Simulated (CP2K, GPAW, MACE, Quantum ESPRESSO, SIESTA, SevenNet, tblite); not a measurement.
# A vacancy of Si in Σ17 (410)[001] symmetric tilt boundary in Si with 25 % Ge, 8 of 16 solute atoms at the boundaries (64 atoms): do the methods agree on the site?

Aim: compare the energies of a vacancy of Si at unlike sites of Σ17 (410)[001] symmetric tilt boundary in Si with 25 % Ge, 8 of 16 solute atoms at the boundaries (64 atoms), with plane waves as the reference.

The results are calculated values.

## Step 1: The cell

The cell holds 64 atoms (48 Si and 16 Ge), with edges of 5.54, 11.76 and 22.22 Å. Recipe: Two grains of Si, mirror images, two boundaries a cell, the joint chosen and relaxed with the MACE-MP-0b2 potential; the cell scaled by Vegard's rule for 16 Ge among 64 atoms, 8 of them put at random on the 32 sites nearest the other grain and the rest on the 32 sites farthest from it; atoms relaxed with that potential at fixed cell. Lattice constants are starting values near those of PBE. Then the atoms were relaxed with MACE MP-0b3 medium in the fixed cell. Regions: lower grain, 32 atoms; upper grain, 32 atoms.

## Step 2: The reference input

Quantum ESPRESSO 7.5: Kohn-Sham DFT, PBE, SSSP efficiency 1.3.0 pseudopotentials, plane waves. Its input, pw.in, for the unchanged cell:

```
&control
  calculation = 'scf'
  pseudo_dir = './pseudo'
  outdir = './tmp'
  disk_io = 'none'
  tprnfor = .true.
  tstress = .true.
/
&system
  ibrav = 0
  nat = 64
  ntyp = 2
  ecutwfc = 45
  ecutrho = 360
  nosym = .true.
  occupations = 'smearing'
  smearing = 'fd'
  degauss = 0.003675
/
&electrons
  conv_thr = 3.2e-07
  electron_maxstep = 100
  mixing_beta = 0.2
  mixing_mode = 'local-TF'
  diagonalization = 'david'
/
ATOMIC_SPECIES
Si 28.085 Si.upf
Ge 72.630 Ge.upf
CELL_PARAMETERS angstrom
5.54146 0.00000 0.00000
-2.77073 11.42402 0.00000
0.00000 0.00000 22.21503
ATOMIC_POSITIONS crystal
Si 0.18612 0.38082 0.98592
Si 0.81213 0.07632 0.01921
Si 0.74671 0.77940 0.98837
Si 0.40614 0.28529 0.04857
[... 58 atom lines left out ...]
Ge 0.61000 0.44465 0.53257
Si 0.08993 0.21293 0.48921
K_POINTS gamma
```

```console
$ OMP_NUM_THREADS=1 mpirun -np 4 pw.x -in pw.in > output.txt
```

Run time: 2.7 min. Hardware: 4 MPI ranks of Arm Neoverse V2, shared host; peak memory 3.7 GiB; 11 min of CPU time.

It converged with an r.m.s. force component of 0.18 eV/Å and a pressure of -2.5 GPa.

## Step 3: The levels

The levels share the cells and solve them as single points, though not every level runs every cell. CPU time is summed over a level's finished runs, on a host shared with the other runs, so it is rough; the force column is the median over cells of the r.m.s. difference of force components from the reference.

| level | basis or training data | k-points | runs finished | CPU time | peak memory (GiB) | force difference (meV/Å) |
| --- | --- | --- | --- | --- | --- | --- |
| QE, PBE | plane waves, SSSP efficiency, 45/360 Ry | Γ | 6 of 6 | 65 min | 3.7 | reference |
| CP2K double zeta, PBE | DZVP-UZH, GTH-PBE potentials, 350 Ry | Γ | 5 of 5 | - | - | 33 |
| CP2K triple zeta, PBE | TZVP-UZH, GTH-PBE potentials, 350 Ry | Γ | 5 of 5 | - | - | 23 |
| GPAW dzp, PBE | dzp orbitals, PAW, h 0.18 Å | Γ | 5 of 5 | - | - | 33 |
| SIESTA DZP, PBE | DZP orbitals, shift 0.01 Ry, mesh 300 Ry | Γ | 5 of 5 | - | - | 77 |
| CP2K double zeta, PBEsol | DZVP-UZH, GTH-PBE potentials, 350 Ry | Γ | 5 of 5 | - | - | 30 |
| CP2K double zeta, RPBE | DZVP-UZH, GTH-PBE potentials, 350 Ry | Γ | 5 of 5 | - | - | 41 |
| CP2K double zeta, r2SCAN | DZVP-UZH, GTH-SCAN potentials, 600 Ry | Γ | 5 of 5 | - | - | 100 |
| tblite GFN1-xTB | tight binding with its own dispersion term | Γ | 2 of 5 | - | - | 189 |
| MACE MP-0b3 medium | trained on PBE(+U) plane-wave data | - | 6 of 6 | - | - | 189 |
| SevenNet 0 | trained on PBE(+U) plane-wave data | - | 6 of 6 | - | - | 189 |

Runs without a converged result: tblite GFN1-xTB, 3 single points (not converged). A level enters a table below only where it finished every cell that the table needs.

The reference's own r.m.s. force component runs from 179 to 201 meV/Å over these cells. MACE MP-0b3 medium relaxed the atoms, so in the cells that it relaxed its own forces are small, and its entry isn't an independent test there.

## Step 4: The sites

Each changed cell was relaxed with MACE MP-0b3 medium before the single points. Neighbours are the site's nearest atoms before the change.

| site | nearest atoms | their mean distance (Å) | atoms within 6 Å | region | largest move on relaxing (Å) | longest force left in the reference (eV/Å) |
| --- | --- | --- | --- | --- | --- | --- |
| Si6 | Si3Ge | 2.47 | 36 | lower grain | 1.31 | 0.73 |
| Si50 | Si4 | 2.40 | 35 | upper grain | 0.28 | 0.69 |
| Si3 | Si2Ge2 | 2.41 | 38 | lower grain | 0.74 | 0.78 |
| Si43 | Si4 | 2.39 | 40 | upper grain | 0.25 | 0.74 |
| Si40 | Si3Ge | 2.42 | 40 | upper grain | 0.16 | 0.72 |

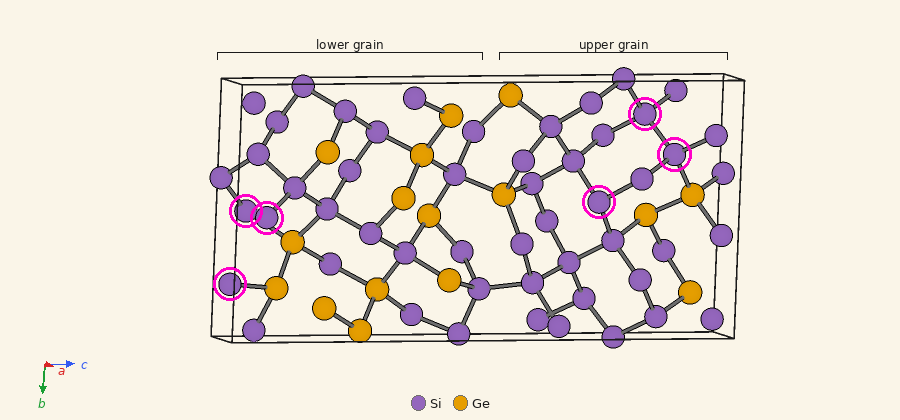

The unchanged cell with the tried sites ringed (silicon purple, germanium orange). Bonds to atoms that aren't drawn are left out. Some periodic images of atoms are drawn too.

## Step 5: Site energies

All changed cells hold the same atoms, so within one level their energies compare with no chemical potential. Energies in eV, less that of Si6, the reference's cheapest site; the last column is the largest deviation from the reference once each row's mean is taken off.

| level | Si6 | Si50 | Si3 | Si43 | Si40 | cheapest | largest deviation |
| --- | --- | --- | --- | --- | --- | --- | --- |
| QE, PBE | 0.00 | 1.72 | 1.73 | 1.84 | 1.99 | Si6 | - |
| CP2K double zeta, PBE | 0.00 | 1.85 | 1.80 | 1.99 | 2.10 | Si6 | 0.10 |
| CP2K triple zeta, PBE | 0.00 | 1.81 | 1.78 | 1.93 | 2.07 | Si6 | 0.06 |
| GPAW dzp, PBE | 0.00 | 1.65 | 1.57 | 1.78 | 1.95 | Si6 | 0.09 |
| SIESTA DZP, PBE | 0.00 | 1.73 | 1.64 | 1.87 | 1.98 | Si6 | 0.08 |
| CP2K double zeta, PBEsol | 0.00 | 1.77 | 1.71 | 1.92 | 2.04 | Si6 | 0.05 |
| CP2K double zeta, RPBE | 0.00 | 1.92 | 1.88 | 2.05 | 2.16 | Si6 | 0.15 |
| CP2K double zeta, r2SCAN | 0.00 | 2.05 | 2.28 | 2.14 | 2.32 | Si6 | 0.30 |
| MACE MP-0b3 medium | 0.00 | 0.73 | 0.12 | 0.66 | 0.65 | Si6 | 1.02 |
| SevenNet 0 | 0.00 | 0.95 | 0.17 | 0.98 | 0.69 | Si6 | 0.90 |

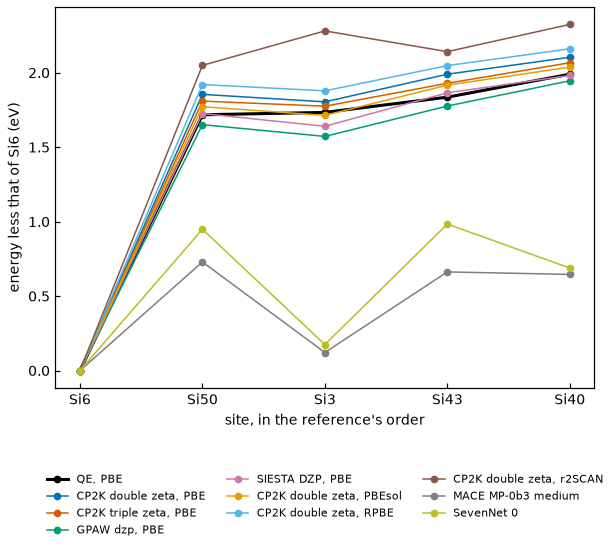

Site energies by level.

## Step 6: Outcome

In the reference the cheapest site is Si6 (Si3Ge, lower grain) and the dearest Si40 (Si3Ge, upper grain), 2.0 eV higher. All 9 other levels pick the same cheapest site, and 0 give the whole order. CP2K double zeta, PBEsol follows the reference most closely (0.05 eV at worst) and MACE MP-0b3 medium least (1.02 eV).

The other programs at PBE deviate by 0.10 eV at most, the learned potentials by 0.90 to 1.02 eV. The reference's gap of 0.62 eV in the unchanged cell becomes 0.03 eV (Si6), 0.05 eV (Si50), 0.12 eV (Si3), 0.04 eV (Si43) and 0.15 eV (Si40).

Caveats: The geometries are those of MACE MP-0b3 medium; forces of up to 0.78 eV/Å remain in the reference, so relaxing in DFT would lower the energies, by amounts that can differ from site to site and can change the order. For MACE MP-0b3 medium alone these are relaxed energies. Defects interact with their periodic images. Neighbours of a vacancy can rebond in unlike ways from site to site, which enters the differences. Atoms moved by over 1 Å in some relaxations, so part of the differences can come from the host's rearranging. The reference has no spin polarisation, so cut bonds at a vacancy can't carry moments. Only 5 of the 48 Si sites are compared. Learned potentials don't solve for electrons, so the charge or spin state of a defect can't be set in them. The cell is under 6 Å thick along one periodic direction, so every atom has periodic images of itself close by, which move with it. The reference samples only Γ, in a cell whose shortest periodic width is 5 Å. The reference isn't exact: its cutoffs and mesh weren't converged further here. SIESTA's automatically made basis is far from complete, and its potentials were converted by us (checked for H, C, O, Si, Ge and Ca alone). The learned potentials mimic data converged in k, so the sampling error of the reference's coarse mesh counts against them here, while programs on the same mesh share it. Spin–orbit coupling is left out. Where levels are smeared, the DFT runs use Fermi–Dirac occupations at 580 K (0.05 eV), and energies are free energies.

[Logs are printed without paths, hosts, clocks, repeated set-up lines and the standing remarks that a program may print on its own settings, such as how far it seeks lower states.]

[Hosts, paths, dates, database ids (printed as entryN), source tags and the programs' standing remarks are cut or masked in the printed files.]
